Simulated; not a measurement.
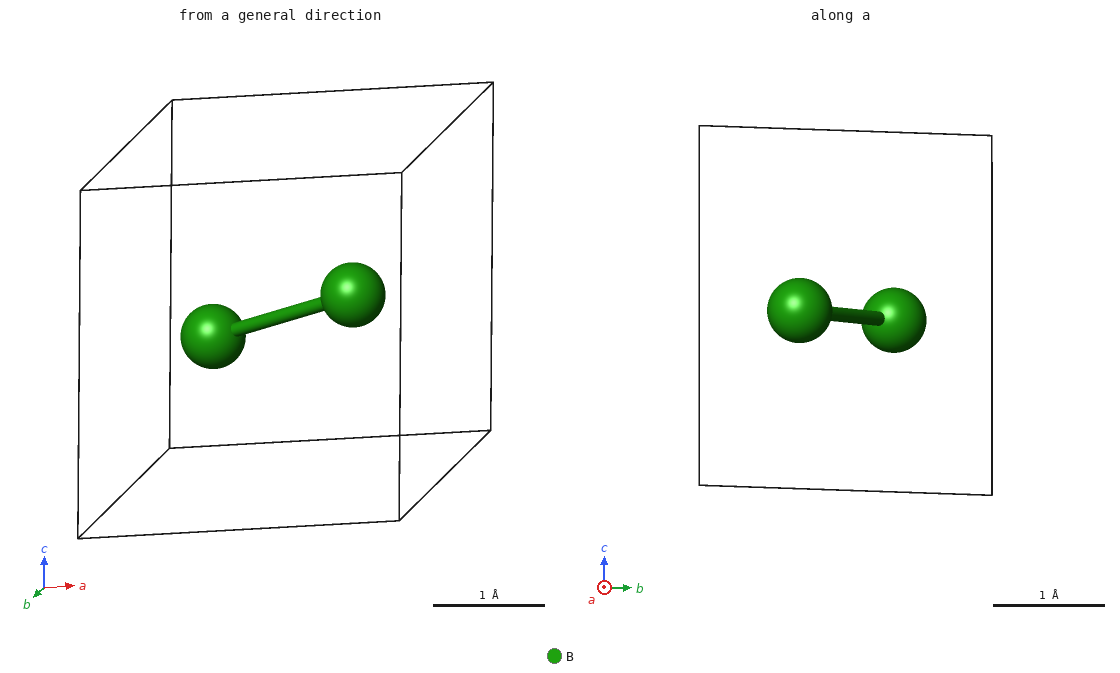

This ball-and-stick model is shown from a general direction and along the a axis. Lines trace the edges of the cell (the run's own, in a reduced setting).

The cell is given by a = 3.002 Å, b = 3.073 Å, c = 3.245 Å, α = 91.55°, β = 90.27°, γ = 120.68°.

Connected in the drawing: B–B up to 1.95 Å (cut-off distances).

Question: Give the number of atoms in the outlined cell.

Answer: 2 (boron), counting shared atoms by their share.

Question: Describe the connectivity.

Answer: The contacts within bonding distance build B layers parallel to (001).

The structure is a known structure type with an atom taken out, added or moved; no relaxation was done. It was run through an electronic-structure code as a DFT input.

At this level of theory the cell isn't at rest (stretched, at -12 GPa and force components up to 0.6 eV/Å), so its distances can differ from those at equilibrium, the more so the softer the solid.

Time and hardware: the run behind this (2 atoms in its input) needed 28 s of wall time on 2 threads of Arm Neoverse N1, with a peak memory of 0.37 GiB. The host was shared, and the program was a development build.
